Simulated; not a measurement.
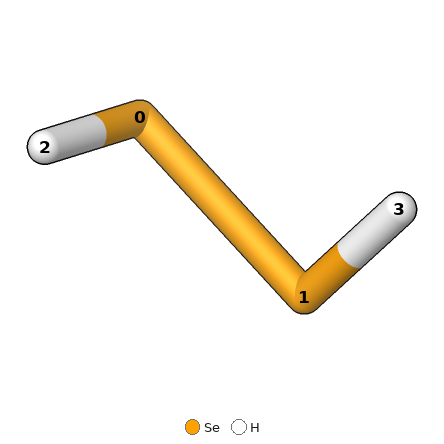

Starting geometry of the run. Atoms are numbered from 0, in the order of the input.

Input:

```yaml
crystal:
  periodic: [false, false, false]
  atoms:
    - {symbol: Se, position_ang: [0.511272, -1.130505, 0.346454]}
    - {symbol: Se, position_ang: [0.482949, 1.166113, -0.010764]}
    - {symbol: H, position_ang: [-0.809206, -1.214934, 0.993381]}
    - {symbol: H, position_ang: [-0.129614, 1.119125, -1.349370]}
basis:
  gaussian: {orbitals: def2-SVP}
hamiltonian: {xc: {name: PBE}, dispersion: d4}
md: {timestep: 0.5 fs, n_steps: 50, ensemble: nve, temperature: 300, initial_velocities: maxwell_boltzmann, seed: 274}
```

Command:

```sh
dft run in.yaml --threads 2 --pin off --events-out ev --progress --plain --max-ram 4352MiB
```

Result (its end):

```
mean field -130696.38290086 eV, -4803.0034824166 hartree, gradient 3.7e-5 eV, S^2 0.000000; 0 other end points of the search recorded, 0 dependent functions left out
the calculation of the forces begins
reference -130696.38292369 eV, -4803.0034832555 hartree; 35, 35 occupied and 39, 39 virtual orbitals, 808 factors
md step    49: t =    24.50 fs  T =   264.1 K  F+E_penalty+E_count = -130696.45939165 eV  E_kin = 0.068283 eV  conserved = -130696.39110820 eV  (24 SCF iters)
these checks for a lower state are left out or cut short: starts, cluster_reference, orbital_swaps, neighbouring_geometries, increment
808 factors; their error is unknown
mean field -130696.37949751 eV, -4803.0033573457 hartree, gradient 3.8e-5 eV, S^2 0.000000; 0 other end points of the search recorded, 0 dependent functions left out
the calculation of the forces begins
reference -130696.37952033 eV, -4803.0033581842 hartree; 35, 35 occupied and 39, 39 virtual orbitals, 808 factors
808 factors; their error is unknown
mean field -130696.37949751 eV, -4803.0033573457 hartree, gradient 3.8e-5 eV, S^2 0.000000; 1 other end points of the search recorded, 0 dependent functions left out
the calculation of the forces begins
reference -130696.37952033 eV, -4803.0033581842 hartree; 35, 35 occupied and 39, 39 virtual orbitals, 808 factors
md step    50: t =    25.00 fs  T =   251.0 K  F+E_penalty+E_count = -130696.45597442 eV  E_kin = 0.064897 eV  conserved = -130696.39107790 eV  (24 SCF iters)
Total energy: -130696.45599724 eV, -4803.0061686589 hartree
Atom 0 at     0.512902    -1.148144     0.350941 Å, force    -0.643961     0.083312     0.094434 eV/Å
Atom 1 at     0.483346     1.182909    -0.014955 Å, force     0.275408     0.034726     0.580650 eV/Å
Atom 2 at    -0.894642    -1.252054     0.933771 Å, force     0.584628     0.020838    -0.192864 eV/Å
Atom 3 at    -0.202940     1.222250    -1.312957 Å, force    -0.216076    -0.138877    -0.482219 eV/Å
Dipole moment:    -0.189764    -0.016623    -0.072521 e Å
```

The calculation finished and met its thresholds.

The run behind this (4 atoms in its input) took 34 s on 2 threads of Arm Neoverse V2. The host was shared, and the program was a development build.
